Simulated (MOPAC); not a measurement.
## Energy and gradient calculation, with input and output: CH$_{5}$BOSi

System: CH$_{5}$BOSi.
Method: PM3, closed shell (MOPAC 23.2.5).

The geometry comes from this level: GFN2-xTB.

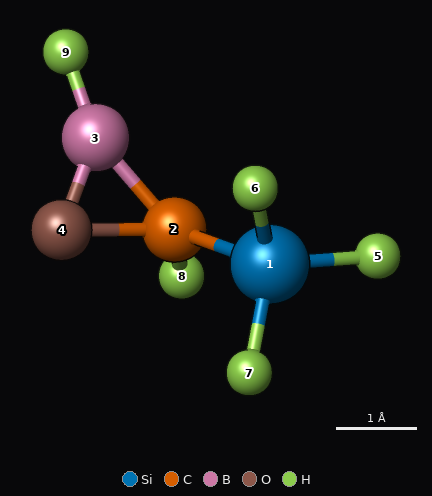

The structure (ball-and-stick view, seen at a tilt; atoms are numbered from 1 in the order of the input). Bond lengths as drawn: B–C 1.52 Å, B–H 1.15 Å, B–O 1.31 Å, C–H 1.09 Å, C–O 1.49 Å, C–Si 1.88 Å and H–Si 1.46 to 1.47 Å.

Input file (job.mop):
```
DISP BONDS GRADIENTS 1SCF PM3 AUX(PRECISION=6) T=10M THREADS=1
CH5BOSi gradient

Si     0.196620 +1     1.253740 +1    -0.352880 +1
C      0.245200 +1    -0.625610 +1    -0.221510 +1
B     -0.702870 +1    -1.474270 +1     0.603920 +1
O      0.400300 +1    -1.074700 +1     1.190710 +1
H     -0.021740 +1     1.574520 +1    -1.765720 +1
H     -0.903890 +1     1.758960 +1     0.471490 +1
H      1.460840 +1     1.827130 +1     0.114840 +1
H      0.969340 +1    -1.136370 +1    -0.853710 +1
H     -1.643800 +1    -2.103400 +1     0.812860 +1
```

Machine: 1 thread of Arm Neoverse V2, 24 GiB of memory available, shared host.

Run as:
```bash
mopac job.mop
```

Log:
```
MOPAC v23.2.5
PM3 CALCULATION RESULTS

 *  PM3        - The PM3 Hamiltonian to be used
 *  1SCF       - DO 1 SCF AND THEN STOP
 *  THREADS=1  - MULTI-THREADING NOT USED
 *  AUX        - OUTPUT AUXILIARY INFORMATION
 *  GRADIENTS  - ALL GRADIENTS TO BE PRINTED
 *  DISP       - PRINT DISPERSION AND HYDROGEN BOND ENERGIES
 *  BONDS      - FINAL BOND-ORDER MATRIX TO BE PRINTED
DISP BONDS GRADIENTS 1SCF PM3 AUX(PRECISION=6) T=10M THREADS=1
 CH5BOSi gradient

   ATOM   CHEMICAL          X               Y               Z
  NUMBER   SYMBOL      (ANGSTROMS)     (ANGSTROMS)     (ANGSTROMS)

     1      Si          0.19662000  *   1.25374000  *  -0.35288000  *
     2       C          0.24520000  *  -0.62561000  *  -0.22151000  *
     3       B         -0.70287000  *  -1.47427000  *   0.60392000  *
     4       O          0.40030000  *  -1.07470000  *   1.19071000  *
     5       H         -0.02174000  *   1.57452000  *  -1.76572000  *
     6       H         -0.90389000  *   1.75896000  *   0.47149000  *
     7       H          1.46084000  *   1.82713000  *   0.11484000  *
     8       H          0.96934000  *  -1.13637000  *  -0.85371000  *
     9       H         -1.64380000  *  -2.10340000  *   0.81286000  *

          CARTESIAN COORDINATES

    NO.       ATOM           X           Y           Z

     1        Si          0.1966      1.2537     -0.3529
     2         C          0.2452     -0.6256     -0.2215
     3         B         -0.7029     -1.4743      0.6039
     4         O          0.4003     -1.0747      1.1907
     5         H         -0.0217      1.5745     -1.7657
     6         H         -0.9039      1.7590      0.4715
     7         H          1.4608      1.8271      0.1148
     8         H          0.9693     -1.1364     -0.8537
     9         H         -1.6438     -2.1034      0.8129

           Empirical Formula: C H5 O Si B  =     9 atoms

      MOLECULAR POINT GROUP   :   C1

      RHF CALCULATION, NO. OF DOUBLY OCCUPIED LEVELS = 11

 -------------------------------------------------------------------------------
 DISP BONDS GRADIENTS 1SCF PM3 AUX(PRECISION=6) T=10M THREADS=1
 CH5BOSi gradient

     1SCF WAS SPECIFIED, SO BFGS WAS NOT USED
     SCF FIELD WAS ACHIEVED

                              PM3 CALCULATION

          FINAL HEAT OF FORMATION =        -11.42259 KCAL/MOL =     -47.79213 KJ/MOL

          TOTAL ENERGY            =     -15130.48060 KCAL/MOL = ELECTRONIC ENERGY + CORE-CORE REPULSION
          ENERGY OF ATOMS         =      15119.05801 KCAL/MOL
                              SUM =        -11.42259 KCAL/MOL
          DISPERSION ENERGY       =          0.00000 KCAL/MOL
                              SUM =        -11.42259 KCAL/MOL = FINAL HEAT OF FORMATION

          TOTAL ENERGY            =       -656.11974 EV
          ELECTRONIC ENERGY       =      -1857.84545 EV
          CORE-CORE REPULSION     =       1201.72571 EV
          COSMO AREA              =        118.51 SQUARE ANGSTROMS
          COSMO VOLUME            =        108.00 CUBIC ANGSTROMS

          GRADIENT NORM           =        101.18669          =       33.72890 PER ATOM
          IONIZATION POTENTIAL    =         10.850725 EV
          HOMO LUMO ENERGIES (EV) =        -10.851  0.301
          NO. OF FILLED LEVELS    =         11
          MOLECULAR WEIGHT        =         71.9454         POINT GROUP:  C1

          MOLECULAR DIMENSIONS (Angstroms)

            Atom       Atom       Distance
            H     9    H     7     5.05718
            H     8    H     6     3.57861
            H     5    O     4     3.25067

          SCF CALCULATIONS        =          1

          WALL-CLOCK TIME         =      0.012 SECONDS
          COMPUTATION TIME        =      0.007 SECONDS

          LARGEST ATOMIC GRADIENTS

          Atom     Label                     Cartesian Gradients           Cartesian Coordinates       |Gradient|
                                           X          Y          Z        X          Y          Z

             3       B                  61.228     19.766     24.823   -0.70287   -1.47427    0.60392     68.962
             4       O                 -51.216     -8.400    -36.471    0.40030   -1.07470    1.19071     63.433
             1      Si                   4.416     22.134      4.929    0.19662    1.25374   -0.35288     23.102
             9       H                 -13.111    -10.713      5.584   -1.64380   -2.10340    0.81286     17.828
             2       C                   3.764    -10.018    -11.109    0.24520   -0.62561   -0.22151     15.425
             8       H                  -5.518     -0.218     10.714    0.96934   -1.13637   -0.85371     12.053
             6       H                   6.485     -4.880     -3.850   -0.90389    1.75896    0.47149      8.983
             5       H                   1.208     -4.456      7.434   -0.02174    1.57452   -1.76572      8.751
             7       H                  -7.256     -3.215     -2.053    1.46084    1.82713    0.11484      8.198

       FINAL  POINT  AND  DERIVATIVES

   PARAMETER     ATOM    TYPE            VALUE        GRADIENT
      1          1 Si    CARTESIAN X     0.196620      4.416332  KCAL/ANGSTROM
      2          1 Si    CARTESIAN Y     1.253740     22.133576  KCAL/ANGSTROM
      3          1 Si    CARTESIAN Z    -0.352880      4.928669  KCAL/ANGSTROM
      4          2  C    CARTESIAN X     0.245200      3.764222  KCAL/ANGSTROM
      5          2  C    CARTESIAN Y    -0.625610    -10.017815  KCAL/ANGSTROM
      6          2  C    CARTESIAN Z    -0.221510    -11.108910  KCAL/ANGSTROM
      7          3  B    CARTESIAN X    -0.702870     61.227826  KCAL/ANGSTROM
      8          3  B    CARTESIAN Y    -1.474270     19.766062  KCAL/ANGSTROM
      9          3  B    CARTESIAN Z     0.603920     24.823079  KCAL/ANGSTROM
     10          4  O    CARTESIAN X     0.400300    -51.216120  KCAL/ANGSTROM
     11          4  O    CARTESIAN Y    -1.074700     -8.399506  KCAL/ANGSTROM
     12          4  O    CARTESIAN Z     1.190710    -36.471240  KCAL/ANGSTROM
     13          5  H    CARTESIAN X    -0.021740      1.207954  KCAL/ANGSTROM
     14          5  H    CARTESIAN Y     1.574520     -4.455777  KCAL/ANGSTROM
     15          5  H    CARTESIAN Z    -1.765720      7.433745  KCAL/ANGSTROM
     16          6  H    CARTESIAN X    -0.903890      6.484989  KCAL/ANGSTROM
     17          6  H    CARTESIAN Y     1.758960     -4.880473  KCAL/ANGSTROM
     18          6  H    CARTESIAN Z     0.471490     -3.849575  KCAL/ANGSTROM
     19          7  H    CARTESIAN X     1.460840     -7.256316  KCAL/ANGSTROM
     20          7  H    CARTESIAN Y     1.827130     -3.214578  KCAL/ANGSTROM
     21          7  H    CARTESIAN Z     0.114840     -2.053413  KCAL/ANGSTROM
     22          8  H    CARTESIAN X     0.969340     -5.518206  KCAL/ANGSTROM
     23          8  H    CARTESIAN Y    -1.136370     -0.218249  KCAL/ANGSTROM
     24          8  H    CARTESIAN Z    -0.853710     10.713827  KCAL/ANGSTROM
     25          9  H    CARTESIAN X    -1.643800    -13.110682  KCAL/ANGSTROM
     26          9  H    CARTESIAN Y    -2.103400    -10.713240  KCAL/ANGSTROM
     27          9  H    CARTESIAN Z     0.812860      5.583818  KCAL/ANGSTROM

   ATOM   CHEMICAL          X               Y               Z
  NUMBER   SYMBOL      (ANGSTROMS)     (ANGSTROMS)     (ANGSTROMS)

     1      Si          0.19662000  *   1.25374000  *  -0.35288000  *
     2       C          0.24520000  *  -0.62561000  *  -0.22151000  *
     3       B         -0.70287000  *  -1.47427000  *   0.60392000  *
     4       O          0.40030000  *  -1.07470000  *   1.19071000  *
     5       H         -0.02174000  *   1.57452000  *  -1.76572000  *
     6       H         -0.90389000  *   1.75896000  *   0.47149000  *
     7       H          1.46084000  *   1.82713000  *   0.11484000  *
     8       H          0.96934000  *  -1.13637000  *  -0.85371000  *
     9       H         -1.64380000  *  -2.10340000  *   0.81286000  *

                             CARTESIAN COORDINATES

   1   Si        0.196620000     1.253740000    -0.352880000
   2    C        0.245200000    -0.625610000    -0.221510000
   3    B       -0.702870000    -1.474270000     0.603920000
   4    O        0.400300000    -1.074700000     1.190710000
   5    H       -0.021740000     1.574520000    -1.765720000
   6    H       -0.903890000     1.758960000     0.471490000
   7    H        1.460840000     1.827130000     0.114840000
   8    H        0.969340000    -1.136370000    -0.853710000
   9    H       -1.643800000    -2.103400000     0.812860000

           Empirical Formula: C H5 O Si B  =     9 atoms

      MOLECULAR POINT GROUP   :   C1

                  EIGENVALUES
 -40.09151 -26.04151 -20.93085 -17.19490 -16.76968 -14.90474 -14.28297 -12.59399
 -11.69624 -10.99523 -10.85073   0.30078   1.10626   1.32735   1.94311   2.04958
   2.76494   2.90789   3.77181   4.37790   4.84459

              NET ATOMIC CHARGES AND DIPOLE CONTRIBUTIONS

  ATOM NO.   TYPE          CHARGE      No. of ELECS.   s-Pop       p-Pop
    1         Si           0.511755        3.4882     0.93254     2.55571
    2          C          -0.181136        4.1811     1.19157     2.98956
    3          B          -0.180947        3.1809     1.05165     2.12929
    4          O          -0.088270        6.0883     1.79043     4.29784
    5          H          -0.104035        1.1040     1.10403
    6          H          -0.108917        1.1089     1.10892
    7          H          -0.105775        1.1058     1.10578
    8          H           0.091783        0.9082     0.90822
    9          H           0.165542        0.8345     0.83446
 DIPOLE           X         Y         Z       TOTAL
 POINT-CHG.    -0.427     0.554    -0.857     1.106
 HYBRID         0.578    -0.257     0.348     0.722
 SUM            0.151     0.298    -0.509     0.609

          ATOMIC ORBITAL ELECTRON POPULATIONS

     Atom    s        px        py        pz
    1 Si   0.93254   0.88404   0.78725   0.88442
    2  C   1.19157   1.10715   1.04855   0.83386
    3  B   1.05165   0.74691   0.57528   0.80710
    4  O   1.79043   1.50310   1.53445   1.26029
    5  H   1.10403
    6  H   1.10892
    7  H   1.10578
    8  H   0.90822
    9  H   0.83446

          BONDING CONTRIBUTION OF EACH M.O.

  1.3903  1.3432  1.6133  1.7717  1.8476  1.5987  1.6601  1.8357  1.9622  1.7928
  1.8887 -1.9220 -1.6232 -1.7249 -1.9670 -1.9579 -1.8471 -1.9937 -1.9867 -1.9317
 -1.7501

            (VALENCIES)   BOND ORDERS

     1 Si     (3.921)     5  H 0.979     6  H 0.977     7  H 0.976     2  C 0.949     4  O 0.018     3  B 0.014

     2  C     (3.849)     3  B 1.005     8  H 0.959     1 Si 0.949     4  O 0.916     9  H 0.015

     3  B     (3.506)     4  O 1.527     2  C 1.005     9  H 0.946     1 Si 0.014

     4  O     (2.497)     3  B 1.527     2  C 0.916     1 Si 0.018     8  H 0.015

     5  H     (0.989)     1 Si 0.979

     6  H     (0.988)     1 Si 0.977

     7  H     (0.989)     1 Si 0.976

     8  H     (0.992)     2  C 0.959     4  O 0.015

     9  H     (0.973)     3  B 0.946     2  C 0.015

 *                    *
 * JOB ENDED NORMALLY *
 *                    *

 TOTAL JOB TIME:             0.02 SECONDS

 == MOPAC DONE ==
```

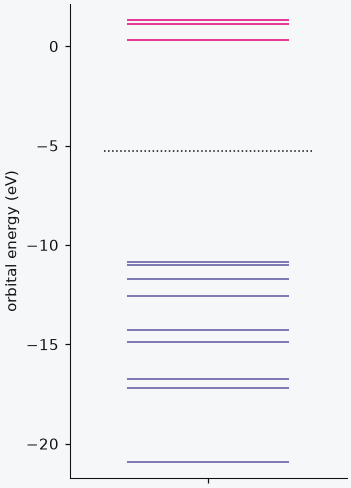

Orbital energies near the frontier; the dotted line parts filled from empty levels, and levels within 0.02 eV of each other stand side by side. Highest filled −10.85 eV, lowest empty 0.30 eV, 11.15 eV apart.

Summary:

| quantity | value |
| --- | --- |
| outcome | converged |
| total energy | −24.111956 hartree |
| dispersion energy | 0.000000 hartree |
| heat of formation | −11.42 kcal/mol |
| basis functions | 21 |
| largest force | 2.990 eV/Å |
| HOMO | −10.85 eV |
| LUMO | 0.30 eV |
| dipole moment | 0.61 D |
| peak memory | 0.12 GiB |

Notes:

MOPAC's energies along a path are heats of formation.
